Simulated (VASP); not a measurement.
# Au(111), layer by layer

A slab of 7 layers with Au(111) faces, relaxed. A PBEsol calculation by VASP (a plane-wave cutoff of 320 eV and 12 × 12 × 1 k-points). The map gives each layer's density of states an atom. Energies come in steps of 0.2 eV.

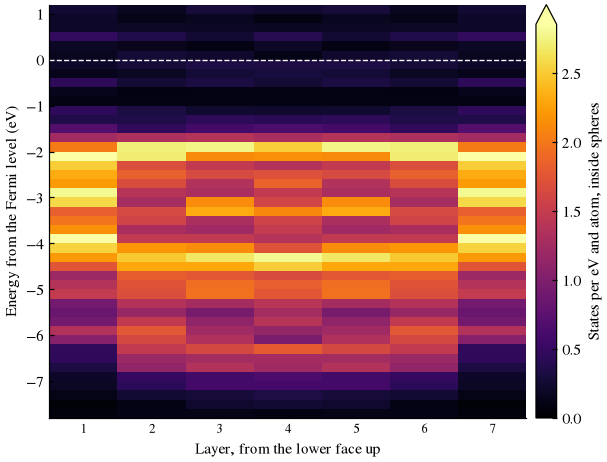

The filled d band is narrower in the outermost layers, with a standard deviation of 1.3 eV against 1.6 eV in the middle. The centre of the filled d band lies 0.5 eV higher in the outermost layers. The clean Au(111) surface reconstructs in reality, which this small cell leaves out. Spin–orbit coupling is left out.

Cost of the run (VASP, SCF, PBEsol, Au, 7 atoms, k-mesh 12×12×1, cutoff 320 eV): 57 s of wall time on 4 MPI ranks of AMD EPYC 7R13 (Zen 3), shared host.
